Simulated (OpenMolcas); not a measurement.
Single-point calculation, with input and output: CoHSCl₅ (charge −3) (part 1 of 3)

- system: CoHSCl₅, charge −3, multiplicity 5
- method: NEVPT2/ANO-R1, sfX2C (OpenMolcas 26.06)

The geometry comes from this level: GFN2-xTB.

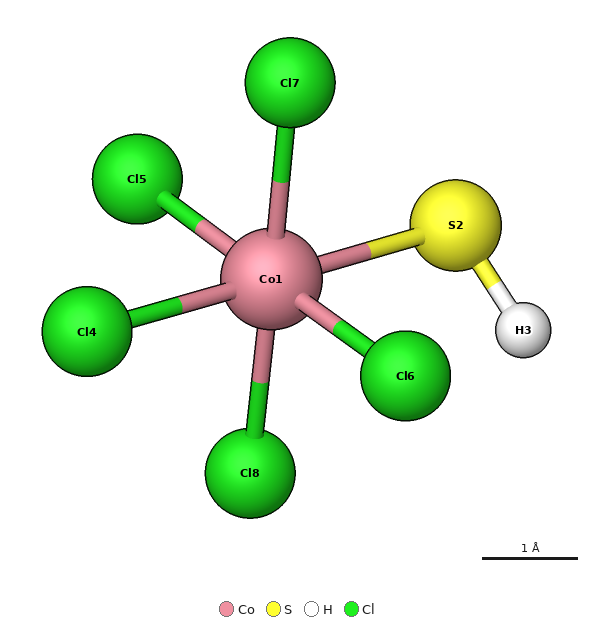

The structure (ball-and-stick view, seen at a tilt; atoms are numbered from 1 in the order of the input). Sticks mark near contacts. Bond lengths as drawn: Cl–Co 2.38 to 2.46 Å, Co–S 2.46 Å and H–S 1.33 Å.

Input:
```
>>> EXPORT MOLCAS_PRINT=2
&GATEWAY
COORD
8
bohr
Co     0.22075781     0.19588901    -0.64193996
S      0.21508863     0.15303002     4.01357042
H     -1.65048680    -1.45678987     4.49325850
Cl     0.25409257     0.24335893    -5.28201129
Cl     4.75035574     0.18152709    -0.61491688
Cl    -4.27140465     0.25345007    -0.64581390
Cl     0.28446047     4.73015457    -0.62387418
Cl     0.19713623    -4.30060092    -0.69827270
BASIS=ANO-R1
GROUP=NoSym
RICD
&SEWARD
&RASSCF
FILEORB=$CurrDir/step2.RasOrb
SPIN=5
NACTEL=6 0 0
INACTIVE=63
RAS2=5
ORBLISTING=Few
ORBAPPEAR=Compact
&CASPT2
SC-NEVPT2
```

Run as:
```bash
export MOLCAS_MEM=1860
pymolcas step10.input > step10.log
```

The program's output:
```
--- Start Module: gateway ---

                                              &GATEWAY

                       available to each process: 1.9 GB of memory, 1 thread

++    Symmetry information:
      ---------------------

                    Character Table for C1

                             E
                    a        1  x, y, xy, Rz, z, xz, Ry, yz, Rx, I
--

++    Basis set information:
      ----------------------

      Basis set label: CO.ANO-R...5S3P2D1F.

      Electronic valence basis set:
      ------------------
      Associated Effective Charge  27.000000 au
      Associated Actual Charge     27.000000 au
      Nuclear Model: Finite nucleus - Gaussian distribution
        Gaussian exponent, Xi/bohr**(-2):  2.87167E+08

      Shell  nPrim  nBasis  Cartesian Spherical Contaminant
         s      20       5        X
         p      12       3        X
         d       9       2                 X
         f       5       1                 X

      Basis set label: S.ANO-R...4S3P1D.

      Electronic valence basis set:
      ------------------
      Associated Effective Charge  16.000000 au
      Associated Actual Charge     16.000000 au
      Nuclear Model: Finite nucleus - Gaussian distribution
        Gaussian exponent, Xi/bohr**(-2):  4.04080E+08

      Shell  nPrim  nBasis  Cartesian Spherical Contaminant
         s      17       4        X
         p      11       3        X
         d       7       1                 X

      Basis set label: H.ANO-R...2S1P.

      Electronic valence basis set:
      ------------------
      Associated Effective Charge   1.000000 au
      Associated Actual Charge      1.000000 au
      Nuclear Model: Finite nucleus - Gaussian distribution
        Gaussian exponent, Xi/bohr**(-2):  2.12482E+09

      Shell  nPrim  nBasis  Cartesian Spherical Contaminant
         s       7       2        X
         p       4       1        X

      Basis set label: CL.ANO-R...4S3P1D.

      Electronic valence basis set:
      ------------------
      Associated Effective Charge  17.000000 au
      Associated Actual Charge     17.000000 au
      Nuclear Model: Finite nucleus - Gaussian distribution
        Gaussian exponent, Xi/bohr**(-2):  3.84638E+08

      Shell  nPrim  nBasis  Cartesian Spherical Contaminant
         s      17       4        X
         p      11       3        X
         d       7       1                 X
--

++    Molecular structure info:
      -------------------------

                    ************************************************
                    **** Cartesian Coordinates / bohr, angstrom ****
                    ************************************************

     Center  Label                x              y              z                     x              y              z
        1      CO1              0.220758       0.195889      -0.641940              0.116820       0.103660      -0.339700
        2      S2               0.215089       0.153030       4.013570              0.113820       0.080980       2.123890
        3      H3              -1.650487      -1.456790       4.493258             -0.873400      -0.770900       2.377730
        4      CL4              0.254093       0.243359      -5.282011              0.134460       0.128780      -2.795120
        5      CL5              4.750356       0.181527      -0.614917              2.513780       0.096060      -0.325400
        6      CL6             -4.271405       0.253450      -0.645814             -2.260330       0.134120      -0.341750
        7      CL7              0.284460       4.730155      -0.623874              0.150530       2.503090      -0.330140
        8      CL8              0.197136      -4.300601      -0.698273              0.104320      -2.275780      -0.369510

                    ***************************************
                    *    InterNuclear Distances / bohr    *
                    ***************************************

               1 CO1           2 S2            3 H3            4 CL4           5 CL5           6 CL6
    1 CO1      0.000000
    2 S2       4.655711        0.000000
    3 H3       5.709918        2.510377        0.000000
    4 CL4      4.640434        9.296102       10.103159        0.000000
    5 CL5      4.529701        6.480151        8.351546        6.480893        0.000000
    6 CL6      4.492533        6.469047        6.016992        6.478777        9.022100        0.000000
    7 CL7      4.534749        6.516193        8.258774        6.467650        6.374505        6.387274
    8 CL8      4.496905        6.483565        6.201046        6.454570        6.389697        6.380438

               7 CL7           8 CL8
    7 CL7      0.000000
    8 CL8      9.031484        0.000000

                    *******************************************
                    *    InterNuclear Distances / angstrom    *
                    *******************************************

               1 CO1           2 S2            3 H3            4 CL4           5 CL5           6 CL6
    1 CO1      0.000000
    2 S2       2.463696        0.000000
    3 H3       3.021559        1.328434        0.000000
    4 CL4      2.455612        4.919286        5.346362        0.000000
    5 CL5      2.397015        3.429148        4.419448        3.429541        0.000000
    6 CL6      2.377346        3.423272        3.184055        3.428421        4.774290        0.000000
    7 CL7      2.399686        3.448221        4.370355        3.422533        3.373243        3.380000
    8 CL8      2.379660        3.430955        3.281452        3.415611        3.381282        3.376382

               7 CL7           8 CL8
    7 CL7      0.000000
    8 CL8      4.779256        0.000000
--

            Nuclear Potential Energy           1241.70865391 au

--- Stop Module: gateway /rc=_RC_ALL_IS_WELL_ ---
--- Module gateway spent 2 seconds ---

--- Start Module: seward ---

                                              &SEWARD

                       available to each process: 1.9 GB of memory, 1 thread

               SEWARD will generate:
                  Multipole Moment integrals up to order  2
                  Kinetic Energy integrals
                  Nuclear Attraction integrals (finite nuclei - Gaussian type)
                  One-Electron Hamiltonian integrals
                  Velocity integrals
                  Relativistic X2C integrals
                  Orbital angular momentum around (  0.2275   0.2013  -0.6748 )
                  Velocity quadrupole around (  0.2275   0.2013  -0.6748 )
                  Atomic mean-field integrals
                  RI decomposed two-electron repulsion integrals stored Cholesky style
                   - acCD auxiliary basis
                   - CD Threshold:   1.00E-04

                   Integrals are discarded if absolute value <: 1.00E-14
                   Integral cutoff threshold is set to       <: 1.00E-16

            Nuclear Potential Energy           1241.70865391 au

      Basis set specifications :
      Symmetry species         a
      Basis functions          144

--- Stop Module: seward /rc=_RC_ALL_IS_WELL_ ---
--- Module seward spent 13 seconds ---

--- Start Module: rasscf ---

                                              &RASSCF

                       available to each process: 1.9 GB of memory, 1 thread

      Header of the ONEINT file:
      --------------------------

      OrdInt status: non-squared

      Cartesian coordinates in angstrom:
      -----------------------------------------------------
      No.  Label        X            Y            Z
      -----------------------------------------------------
       1   CO1        0.11682000   0.10366000  -0.33970000
       2   S2         0.11382000   0.08098000   2.12389000
       3   H3        -0.87340000  -0.77090000   2.37773000
       4   CL4        0.13446000   0.12878000  -2.79512000
       5   CL5        2.51378000   0.09606000  -0.32540000
       6   CL6       -2.26033000   0.13412000  -0.34175000
       7   CL7        0.15053000   2.50309000  -0.33014000
       8   CL8        0.10432000  -2.27578000  -0.36951000
      -----------------------------------------------------
      Nuclear repulsion energy = 1241.70865391

++    Wave function specifications:
      -----------------------------

      Number of closed shell electrons         126
      Number of electrons in active shells       6
      Max number of holes in RAS1 space          0
      Max nr of electrons in RAS3 space          0
      Number of inactive orbitals               63
      Number of active orbitals                  5
      Number of secondary orbitals              76
      Spin quantum number                      2.0
      State symmetry                             1
--

++    Orbital specifications:
      -----------------------

      Symmetry species                           1
                                                 a
      Frozen orbitals                            0
      Inactive orbitals                         63
      Active orbitals                            5
      RAS1 orbitals                              0
      RAS2 orbitals                              5
      RAS3 orbitals                              0
      Secondary orbitals                        76
      Deleted orbitals                           0
      Number of basis functions                144
--

++    CI expansion specifications:
      ----------------------------

      Number of CSFs                             5
      Number of determinants                     5
      Number of root(s) required                 1
      Root chosen for geometry opt.              1
      CI root used                               1

      highest root included in the CI            1
      max. size of the explicit Hamiltonian      5
--

++    Optimization specifications:
      ----------------------------

      RASSCF algorithm: LK RI/DF
      Maximum number of macro iterations       200
      Maximum number of SX iterations          100
      Threshold for RASSCF energy            1.000E-08
      Threshold for max MO rotation          1.000E-01
      Threshold for max BLB element          1.000E-04
      Level shift parameter                  5.000E-01
      Make Quasi-Newton update
--

      The MO-coefficients are taken from the file:
      step2.RasOrb
      Title: RASSCF average (pseudo-natural) orbitals

      Total molecular charge   -3.00

      ************************************************************************************************************************
      *                                            Wave function control section                                             *
      ************************************************************************************************************************

                                         RASSCF iterations: Energy and convergence statistics
                                         ----------------------------------------------------

          iter iter root      energy       change     param      element    value   shift minimum  type update hh:mm:ss
 Nr of preliminary CI iterations:   1
      Total energies have been shifted. Add                -4000.00 au
        1   1   13    1   -95.67633856    0.00E+00   1.14E-02   38 139 1 -5.96E-02*  0.57   0.00    SX    NO    0:00:02
        2   1   11    1   -95.68019855   -3.86E-03* -7.35E-03   64 129 1  1.07E-02*  0.60   0.00    SX    NO    0:00:01
        3   1    9    1   -95.68073818   -5.40E-04* -3.39E-03   66 130 1 -9.37E-03*  0.58   0.00    SX    NO    0:00:01
        4   1    8    1   -95.68087843   -1.40E-04*  2.93E-03   38 133 1 -3.23E-03*  0.59   0.00    SX    NO    0:00:01
        5   1    8    1   -95.68092441   -4.60E-05*  1.17E-03   66 130 1 -2.85E-03*  0.58   0.82    QN   YES    0:00:01
        6   1    7    1   -95.68094957   -2.52E-05*  6.98E-04   66 131 1 -9.40E-04*  0.59   1.60    LS   YES    0:00:01
        7   1    7    1   -95.68095437   -4.81E-06* -7.12E-04   66 130 1  1.20E-03*  0.59   1.11    QN   YES    0:00:01
        8   1    7    1   -95.68095825   -3.88E-06* -1.11E-03   66 130 1  1.07E-03*  0.59   1.42    QN   YES    0:00:01
        9   1    7    1   -95.68096192   -3.67E-06* -7.93E-04   66 130 1  5.15E-04*  0.59   1.19    QN   YES    0:00:01
       10   1    7    1   -95.68096426   -2.33E-06* -2.10E-03   38 141 1 -6.80E-04*  0.59   1.24    QN   YES    0:00:01
       11   1    7    1   -95.68097024   -5.99E-06* -8.61E-04   38 141 1  1.32E-03*  0.59   0.89    QN   YES    0:00:01
       12   1    7    1   -95.68096864    1.61E-06* -1.75E-04   38 141 1 -3.97E-03*  0.59   0.25    SX   YES    0:00:01
       13   1    7    1   -95.68097175   -3.12E-06*  9.61E-04   66 130 1  4.77E-04*  0.59   1.27    QN   YES    0:00:01
       14   1    7    1   -95.68097469   -2.93E-06*  8.28E-04   66 131 1 -2.40E-04*  0.59   1.16    QN   YES    0:00:01
       15   1    6    1   -95.68097650   -1.81E-06*  2.25E-03   38 141 1 -9.92E-04*  0.59   1.10    QN   YES    0:00:01
       16   1    7    1   -95.68098072   -4.22E-06*  1.66E-03   39 140 1 -1.15E-03*  0.59   0.83    QN   YES    0:00:01
       17   1    7    1   -95.68097821    2.52E-06* -2.49E-04   38 141 1 -5.64E-03*  0.59   0.31    SX   YES    0:00:01
       18   1    7    1   -95.68098109   -2.89E-06*  8.23E-04   38 141 1  9.30E-04*  0.59   0.68    QN   YES    0:00:01
       19   1    6    1   -95.68098274   -1.64E-06* -5.21E-04   66 130 1  1.83E-04*  0.59   1.27    QN   YES    0:00:01
       20   1    6    1   -95.68098341   -6.74E-07* -2.72E-03   38 141 1 -1.07E-03*  0.59   1.14    QN   YES    0:00:01
       21   1    7    1   -95.68098467   -1.26E-06* -2.27E-03   39 140 1 -1.50E-03*  0.59   0.70    QN   YES    0:00:01
       22   1    7    1   -95.68098418    4.91E-07* -2.73E-04   38 141 1 -6.17E-03*  0.59   0.46    SX   YES    0:00:01
       23   1    7    1   -95.68098613   -1.95E-06* -1.29E-04   39 140 1 -1.65E-03*  0.59   0.53    LS   YES    0:00:01
       24   1    6    1   -95.68098580    3.33E-07* -5.96E-05   39 140 1  1.30E-03*  0.59   0.34    LS   YES    0:00:01
       25   1    7    1   -95.68098606   -2.64E-07* -7.30E-04   66 130 1  4.21E-04*  0.59   1.09    QN   YES    0:00:01
       26   1    6    1   -95.68098730   -1.24E-06* -4.11E-04   38 141 1  3.18E-04*  0.59   1.16    QN   YES    0:00:01
       27   1    6    1   -95.68098753   -2.21E-07* -7.08E-04   39 140 1  8.79E-04*  0.59   1.07    QN   YES    0:00:01
       28   1    7    1   -95.68098799   -4.70E-07* -3.23E-04   38 141 1 -7.17E-04*  0.59   0.90    QN   YES    0:00:01
       29   1    6    1   -95.68098807   -7.20E-08*  7.06E-04   39 140 1  1.96E-03*  0.59   0.73    QN   YES    0:00:01
       30   1    7    1   -95.68098788    1.82E-07*  3.16E-04   39 140 1  9.13E-04*  0.59   0.36    LS   YES    0:00:01
       31   1    7    1   -95.68098821   -3.27E-07* -2.73E-04   39 140 1  3.68E-04*  0.59   1.35    QN   YES    0:00:01
       32   1    6    1   -95.68098822   -4.40E-09   7.46E-05   38 141 1 -1.03E-03*  0.59   0.45    QN   YES    0:00:01
       33   1    6    1   -95.68098847   -2.56E-07*  2.53E-03   38 141 1 -1.04E-03*  0.59   1.45    QN   YES    0:00:01
       34   1    8    1   -95.68097954    8.93E-06*  1.53E-03   37 143 1  7.89E-03*  0.59   0.50    QN   YES    0:00:01
       35   1    7    1   -95.68098914   -9.60E-06* -6.90E-04   37 143 1 -3.61E-03*  0.59   0.66    QN   YES    0:00:01
       36   1    7    1   -95.68099025   -1.10E-06* -1.47E-04   37 143 1  2.35E-03*  0.59   0.56    SX   YES    0:00:01
       37   1    6    1   -95.68099063   -3.84E-07* -7.06E-05   37 143 1 -1.09E-03*  0.59   0.52    LS   YES    0:00:01
       38   1    7    1   -95.68099070   -6.62E-08* -2.37E-04   66 130 1  3.04E-04*  0.59   0.55    QN   YES    0:00:01
       39   1    7    1   -95.68099092   -2.20E-07* -3.54E-04   39 140 1  2.17E-04*  0.59   2.50    LS   YES    0:00:01
       40   1    6    1   -95.68099094   -2.77E-08* -3.85E-05   39 140 1  6.10E-04*  0.59   0.53    SX   YES    0:00:01
       41   1    6    1   -95.68099120   -2.53E-07*  8.08E-04   39 140 1  4.65E-04*  0.59   1.23    QN   YES    0:00:01
```

The OpenMolcas run behind this (8 atoms in its input) took 2.2 min of wall time on one thread of Arm Neoverse V1. The host was shared with other jobs.
